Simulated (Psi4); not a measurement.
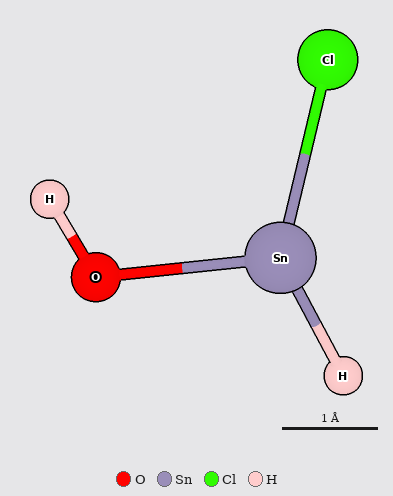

Figure 1. The input geometry (ball-and-stick view, seen at a tilt). Sticks mark near contacts. Bond lengths as drawn: Cl–Sn 2.35 Å, H–O 0.96 Å, H–Sn 1.74 Å and O–Sn 1.96 Å.

## Energy and gradient calculation, with input and output: SnH$_{2}$ClO (part 1 of 2)

- system: SnH$_{2}$ClO, multiplicity 2, SMILES [OH][SnH][Cl]
- method: PBE0/def2-TZVPP, UKS, core potentials def2 (Psi4 1.11)

The geometry comes from this level: PBE0-D4/def2-TZVP.

**The program's output**
```
gradient() will perform analytic gradient computation.

   => Loading Basis Set <=

    Name: DEF2-TZVPP
    Role: ORBITAL
    Keyword: BASIS

    !!!  WARNING: ECP capability is in beta. Please check occupations closely.  !!!

         ---------------------------------------------------------
                                   SCF
                              UKS Reference
                        1 Threads,   1525 MiB Core
         ---------------------------------------------------------

  ==> Geometry <==

    Molecular point group: c1
    Full point group: C1

    Geometry (in Angstrom), charge = 0, multiplicity = 2:

       Center              X                  Y                   Z               Mass
    ------------   -----------------  -----------------  -----------------  -----------------
         O           -1.887535465930     0.225519844437    -0.429626476549    15.994914619570
         SN           0.074764534070     0.274619844437    -0.368026476549   119.902201630000
         CL           0.659364534070    -1.081880155563     1.463273523451    34.968852682000
         H           -2.257235465930    -0.634680155563    -0.210526476549     1.007825032230
         H            0.440764534070     1.922019844437     0.041873523451     1.007825032230

  Running in c1 symmetry.

  Rotational constants: A =      0.31483  B =      0.09566  C =      0.07503 [cm^-1]
  Rotational constants: A =   9438.31309  B =   2867.91366  C =   2249.39658 [MHz]
  Nuclear repulsion =  175.205929457982222

  Charge       = 0
  Multiplicity = 2
  Electrons    = 49
  Nalpha       = 25
  Nbeta        = 24

  ==> Algorithm <==

  SCF Algorithm Type is DF.
  DIIS enabled.
  MOM disabled.
  Fractional occupation disabled.
  Guess Type is SAPGAU.
  Energy threshold   = 1.00e-08
  Density threshold  = 1.00e-08
  Integral threshold = 1.00e-12

  ==> Primary Basis <==

  Basis Set: DEF2-TZVPP
    Blend: DEF2-TZVPP
    Number of shells: 53
    Number of basis functions: 151
    Number of Cartesian functions: 173
    Spherical Harmonics?: true
    Max angular momentum: 3

  Core potential: DEF2-TZVPP
    Number of shells: 4
    Number of ECP primitives: 18
    Number of ECP core electrons: 28
    Max angular momentum: 3

  ==> DFT Potential <==

   => LibXC <=

    Version 7.1.2

   => Composite Functional: PBE0 <=

    PBE0 Hyb-GGA Exchange-Correlation Functional

    Deriv               =              1
    GGA                 =           TRUE
    Meta                =          FALSE

    Exchange Hybrid     =           TRUE
    MP2 Hybrid          =          FALSE

   => Exchange Functionals <=

    0.7500   Perdew, Burke & Ernzerhof

   => Exact (HF) Exchange <=

    0.2500               HF

   => Correlation Functionals <=

    1.0000   Perdew, Burke & Ernzerhof

   => LibXC Density Thresholds  <==

    XC_HYB_GGA_XC_PBEH:  1.00E-15

   => Molecular Quadrature <=

    Radial Scheme          =       TREUTLER
    Pruning Scheme         =           NONE
    Nuclear Scheme         =       TREUTLER

    Blocking Scheme        =         OCTREE
    BS radius alpha        =              1
    Pruning alpha          =              1
    Radial Points          =             75
    Spherical Points       =            302
    Total Points           =         108968
    Total Blocks           =            860
    Max Points             =            256
    Max Functions          =            147
    Weights Tolerance      =       1.00E-15

   => Loading Basis Set <=

    Name: (DEF2-TZVPP AUX)
    Role: JKFIT
    Keyword: DF_BASIS_SCF

   => Loading Basis Set <=

    Name: SAP_HELFEM_LARGE
    Role: ORBITAL
    Keyword: SAPGAU_BASIS

  ==> Integral Setup <==

  DFHelper Memory: AOs need 0.081 GiB; user supplied 0.781 GiB.
  SCF_SUBTYPE=INCORE selected. In-core MEM_DF algorithm will be used.
  Using in-core AOs.

  ==> MemDFJK: Density-Fitted J/K Matrices <==

    J tasked:                   Yes
    K tasked:                   Yes
    wK tasked:                   No
    Memory [MiB]:               799
    Algorithm:                 Core
    Schwarz Cutoff:           1E-12
    Mask sparsity (%):       5.2454
    Fitting Condition:        1E-10

   => Auxiliary Basis Set <=

  Basis Set: (DEF2-TZVPP AUX)
    Blend: DEF2-UNIVERSAL-JKFIT
    Number of shells: 121
    Number of basis functions: 459
    Number of Cartesian functions: 597
    Spherical Harmonics?: true
    Max angular momentum: 5

  Cached 100.0% of DFT collocation blocks in 0.337 [GiB].

  Minimum eigenvalue in the overlap matrix is 2.4175616356E-03.
  Reciprocal condition number of the overlap matrix is 4.5005816065E-04.
    Using symmetric orthogonalization.

  ==> Pre-Iterations <==

   -------------------------------------------------------
    Irrep   Nso     Nmo     Nalpha   Nbeta   Ndocc  Nsocc
   -------------------------------------------------------
     A        151     151      25      24      24       1
   -------------------------------------------------------
    Total     151     151      25      24      24       1
   -------------------------------------------------------

  ==> Iterations <==

                           Total Energy        Delta E     RMS |[F,P]|

   @DF-UKS iter   1:  -534.37622916854230   -5.34376e+02   4.64919e-02 DIIS/ADIIS
   @DF-UKS iter   2:  -582.51994989958177   -4.81437e+01   7.65303e-02 DIIS/ADIIS
   @DF-UKS iter   3:  -735.07621550606621   -1.52556e+02   4.81088e-02 DIIS/ADIIS
   @DF-UKS iter   4:  -712.85395884831769    2.22223e+01   4.73232e-02 DIIS/ADIIS
   @DF-UKS iter   5:  -748.22606842918174   -3.53721e+01   1.53987e-02 DIIS/ADIIS
   @DF-UKS iter   6:  -749.02059047047726   -7.94522e-01   1.21404e-02 DIIS/ADIIS
   @DF-UKS iter   7:  -748.58579360446890    4.34797e-01   1.34899e-02 DIIS/ADIIS
   @DF-UKS iter   8:  -750.54766200041274   -1.96187e+00   4.76060e-03 DIIS/ADIIS
   @DF-UKS iter   9:  -750.67686194185364   -1.29200e-01   2.67711e-03 DIIS/ADIIS
   @DF-UKS iter  10:  -750.77508839474717   -9.82265e-02   8.16781e-04 DIIS/ADIIS
   @DF-UKS iter  11:  -750.78131276484442   -6.22437e-03   3.98936e-04 DIIS/ADIIS
   @DF-UKS iter  12:  -750.78242270067028   -1.10994e-03   8.88504e-05 DIIS
   @DF-UKS iter  13:  -750.78255352581141   -1.30825e-04   2.16433e-05 DIIS
   @DF-UKS iter  14:  -750.78256597448785   -1.24487e-05   1.04223e-05 DIIS
   @DF-UKS iter  15:  -750.78256856806104   -2.59357e-06   3.78918e-06 DIIS
   @DF-UKS iter  16:  -750.78256887302666   -3.04966e-07   1.07774e-06 DIIS
   @DF-UKS iter  17:  -750.78256890543582   -3.24092e-08   5.60229e-07 DIIS
   @DF-UKS iter  18:  -750.78256891276317   -7.32734e-09   1.59264e-07 DIIS
   @DF-UKS iter  19:  -750.78256891380681   -1.04365e-09   4.85922e-08 DIIS
   @DF-UKS iter  20:  -750.78256891388537   -7.85576e-11   1.79137e-08 DIIS
   @DF-UKS iter  21:  -750.78256891389128   -5.91172e-12   7.71283e-09 DIIS
  Energy and wave function converged.

  ==> Post-Iterations <==

   Electrons on quadrature grid:
      Nalpha   =   24.9999984701 ; deviation = -1.530e-06
      Nbeta    =   23.9999990891 ; deviation = -9.109e-07
      Ntotal   =   48.9999975592 ; deviation = -2.441e-06

   @Spin Contamination Metric:   4.831539651E-03
   @S^2 Expected:                7.500000000E-01
   @S^2 Observed:                7.548315397E-01
   @S   Expected:                5.000000000E-01
   @S   Observed:                5.000000000E-01

    Orbital Energies [Eh]
    ---------------------

    Alpha Occupied:

       1A   -101.689239     2A    -19.213480     3A     -9.515491
       4A     -7.247801     5A     -7.242656     6A     -7.242204
       7A     -5.179005     8A     -3.513678     9A     -3.511029
      10A     -3.508376    11A     -1.095804    12A     -1.080287
      13A     -1.076831    14A     -1.074127    15A     -1.073049
      16A     -0.995317    17A     -0.822976    18A     -0.551630
      19A     -0.466302    20A     -0.391054    21A     -0.371263
      22A     -0.357857    23A     -0.335132    24A     -0.328550
      25A     -0.251191

    Alpha Virtual:

      26A     -0.023362    27A     -0.020247    28A      0.027638
      29A      0.071758    30A      0.086797    31A      0.105052
      32A      0.126632    33A      0.160124    34A      0.184752
      35A      0.209212    36A      0.221170    37A      0.250356
      38A      0.290649    39A      0.325963    40A      0.371498
      41A      0.389896    42A      0.391338    43A      0.417823
      44A      0.432815    45A      0.459009    46A      0.484096
      47A      0.489444    48A      0.515050    49A      0.521069
      50A      0.545026    51A      0.576417    52A      0.625506
      53A      0.642008    54A      0.673816    55A      0.695442
      56A      0.743927    57A      0.772776    58A      0.792770
      59A      0.824751    60A      0.863928    61A      0.880905
      62A      0.933643    63A      0.962868    64A      0.993114
      65A      1.010241    66A      1.028533    67A      1.050660
      68A      1.069669    69A      1.095549    70A      1.124349
      71A      1.157660    72A      1.257226    73A      1.280578
      74A      1.505854    75A      1.723844    76A      1.760669
      77A      1.770733    78A      1.801337    79A      1.817554
      80A      1.851601    81A      1.883593    82A      1.884998
      83A      1.904484    84A      2.039458    85A      2.079834
      86A      2.086281    87A      2.101423    88A      2.101939
      89A      2.143385    90A      2.157693    91A      2.214749
      92A      2.244923    93A      2.258021    94A      2.262535
      95A      2.325920    96A      2.346187    97A      2.401414
      98A      2.430070    99A      2.465039   100A      2.500193
     101A      2.509743   102A      2.567171   103A      2.642779
     104A      2.683703   105A      2.846704   106A      3.092025
     107A      3.214709   108A      3.234633   109A      3.254457
     110A      3.288231   111A      3.336970   112A      3.361735
     113A      3.432742   114A      3.582700   115A      3.613152
     116A      3.762327   117A      3.785972   118A      3.837335
     119A      3.878644   120A      4.017672   121A      4.083290
     122A      4.226140   123A      4.459907   124A      4.862195
     125A      5.175202   126A      5.187053   127A      5.429645
     128A      5.457699   129A      6.403930   130A      6.445431
     131A      6.469777   132A      6.593535   133A      6.649224
     134A      6.768644   135A      7.138484   136A      7.348915
     137A      8.083178   138A      8.089788   139A      8.159725
     140A      8.174754   141A      8.213592   142A     10.764184
     143A     10.772014   144A     10.939279   145A     24.956822
     146A     36.326240   147A     36.868967   148A     36.978789
     149A     37.086361   150A     43.624015   151A    113.610508

    Beta Occupied:

       1A   -101.688315     2A    -19.209633     3A     -9.514646
       4A     -7.245621     5A     -7.241722     6A     -7.241410
       7A     -5.176766     8A     -3.511305     9A     -3.508218
      10A     -3.507732    11A     -1.091894    12A     -1.076820
      13A     -1.072330    14A     -1.071296    15A     -1.069680
      16A     -0.987006    17A     -0.817244    18A     -0.539153
      19A     -0.455320    20A     -0.371743    21A     -0.355952
      22A     -0.346459    23A     -0.327337    24A     -0.325737

    Beta Virtual:
```

Run time: the Psi4 run behind this (5 atoms in its input) took 20 s (wall time) on one thread of Intel Xeon Platinum 8488C (Sapphire Rapids). The host was shared, so the time is rough.
